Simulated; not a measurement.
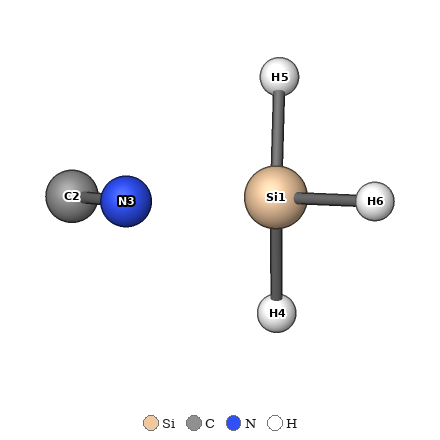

The system is the reacting system CH3NSi (one molecule; an intramolecular 1,2-shift); the picture shows the reference structure. Coordinates scanned: (1) distance Si1–N3 (bond that forms); (2) distance Si1–C2 (bond that breaks). Relaxed at each point: all other coordinates. The scan uses a 12 × 12 grid. Points are written as (first, second). Energies are in kJ/mol, from the lowest grid point. Energies and slopes of some neighbouring points disagree (a jump in structure or state, or too coarse a mesh). The reference is spin-restricted, so regions where a bond is pulled apart into radicals lie too high. Method: RKS r2SCAN-D4/def2-SVP.

Its coordinates:

```xyz
6

Si   -0.3569    0.1754    0.3359
C     0.7351   -0.3385   -1.5345
N     1.4595   -0.7359   -0.6769
H    -0.4546    1.6423    0.1554
H    -1.6178   -0.5570    0.0753
H     0.2347   -0.1865    1.6449
```

Range: distance Si1–N3 (bond that forms) from 1.638 to 3.438 Å; distance Si1–C2 (bond that breaks) from 1.683 to 3.183 Å.

Q: What will the energy surface look like?

A: The lowest grid point is at (3.039 Å, 1.861 Å). Some other grid points that lie below all their computed neighbours, which need not make them true minima: (1.728 Å, 2.850 Å) (29 kJ/mol higher). The highest grid point, (3.438 Å, 1.683 Å), lies 709 kJ/mol above the lowest.

```tsv
second ↓, first →	1.638	1.728	1.852	1.993	2.146	2.310	2.482	2.661	2.847	3.039	3.236	3.438
3.183	368	242	114	66	125	187	243	291	329	356	373	380
3.015	168	66	32	76	132	189	241	284	316	337	347	348
2.850	43	29	47	87	137	189	235	271	296	309	312	307
2.690	59	48	61	96	141	186	225	252	268	273	269	259
2.536	81	66	74	103	141	179	208	226	233	230	219	203
2.386	104	85	87	109	138	166	185	193	190	179	162	141
2.243	122	104	99	113	132	149	157	155	144	125	103	85
2.107	144	124	112	116	124	130	127	116	97	73	44	153
1.979	174	148	127	121	119	114	102	82	56	27	51	290
1.861	214	177	149	133	122	108	88	61	30	0	166	443
1.758	264	216	180	157	139	118	92	59	23	71	315	591
1.683	306	258	218	190	167	142	110	74	37	179	445	709
```

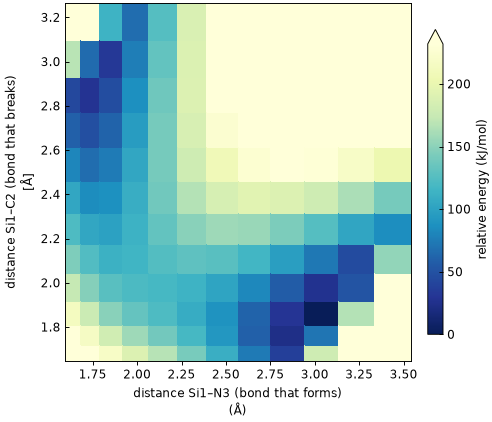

In the figure: one coloured cell a grid point, one colour for all values above the top of the scale.

Time for the 144 points that were run: 11 min on 1 thread of Arm Neoverse V2 (shared host).
